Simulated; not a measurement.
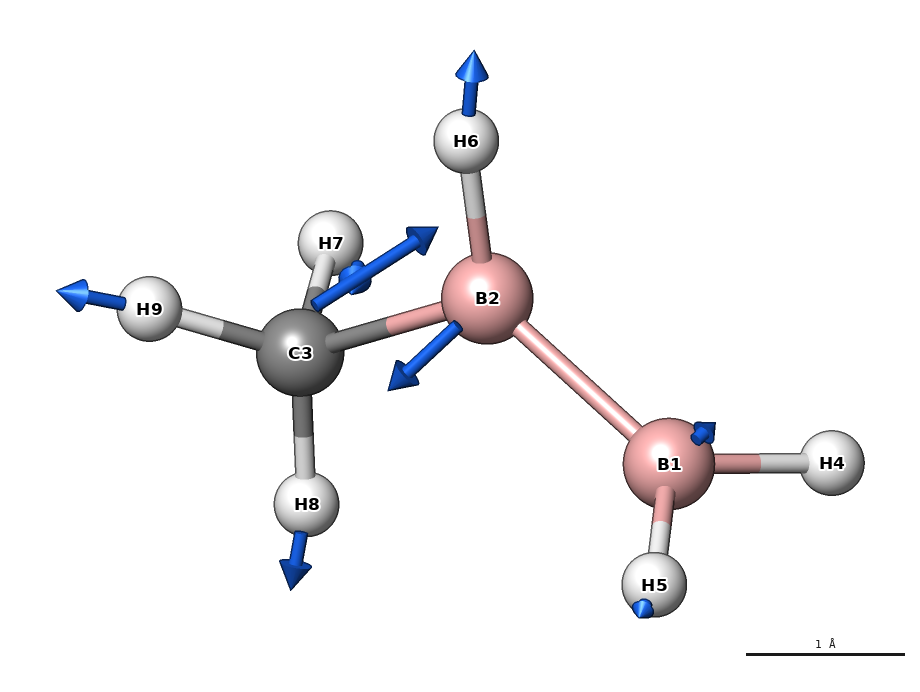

Arrows show the forces on the atoms, 0.3 Å of arrow for 1 eV/Å; forces under a tenth of the largest aren't drawn. Level of theory: ωB97M-V/def2-TZVPP.

**On which atom is the force largest, and how large is it?**

On C3: 3.33 eV/Å.

**Along which bond is the force strongest?**

C3–H9, now 1.046 Å: the forces push its atoms apart, so a first step downhill lengthens it.

List the force components in the frame of the picture (x right, y up, z towards the viewer), in eV/Å.

```
atom     Fx     Fy     Fz
  B1   0.43   0.38  −0.34
  B2  −1.50  −1.40  −0.65
  C3   2.63   1.68  −1.16
  H4   0.27  −0.13  −0.13
  H5  −0.14  −0.32   0.35
  H6   0.12   1.37   0.61
  H7  −0.13  −0.62   0.95
  H8  −0.23  −1.25  −0.32
  H9  −1.44   0.28   0.70
```

Time and hardware: the wB97M-V/def2-TZVPP run behind this (9 atoms in its input) took 3.3 s on 4 threads (processor not recorded). The program was a development build.
